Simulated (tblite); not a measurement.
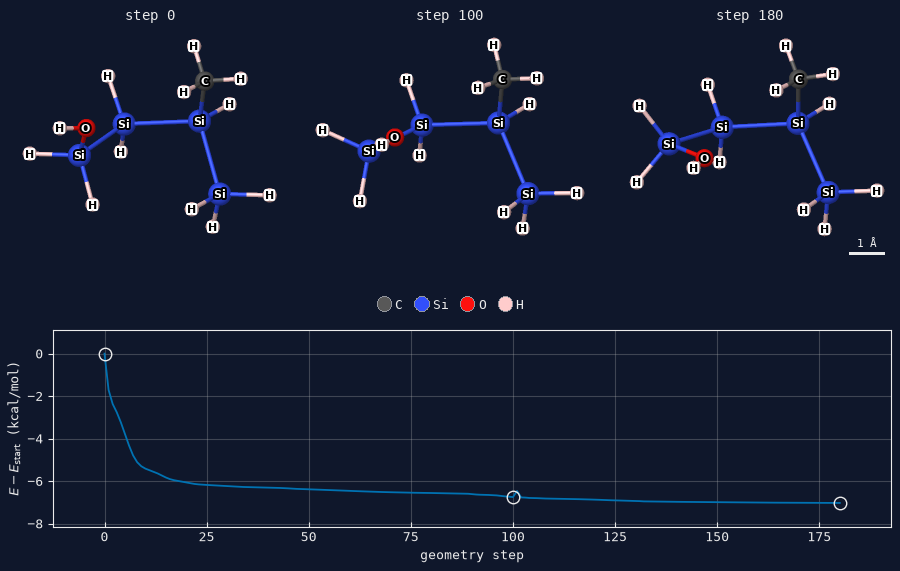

Frames of a relaxation of CH12OSi4, marked on the history of the run. Style: ball-and-stick. Shown at a tilt.

Method: GFN2-xTB geometry optimisation, gas phase in tblite 0.8.0. 

> What happens along the run?

The atom that moves furthest after the best rigid fit is an H atom (1.82 Å). By element the largest moves are H 1.82 Å, O 1.07 Å, Si 0.46 Å, C 0.19 Å. Near-neighbour distances that change, for instance: C–Si 1.849 → 1.911 Å, Si–Si 2.279 → 2.322 Å, Si–Si 2.297 → 2.335 Å, H–Si 1.498 → 1.468 Å. Among the angles between lasting bonds that change: Si–Si–O 111.6° → 99.1°, Si–Si–H 110.0° → 118.4°, Si–Si–Si 107.2° → 115.3°. Among other motions, groups turn about Si–Si by about 65°, O–Si by about 30°. Over 180 geometry steps the energy falls by 7.03 kcal/mol. From step 0 to 100: an H atom moves most (1.00 Å), energy −6.75 kcal/mol. From step 100 to 180: an H atom moves most (0.95 Å), energy −0.28 kcal/mol.

Time and hardware: the GFN2-xTB geometry optimisation behind this (18 atoms in its input) took 1.7 s (wall time) on one thread of Arm Neoverse V1, with a peak memory of 0.18 GiB. The host was shared, so the time is rough.
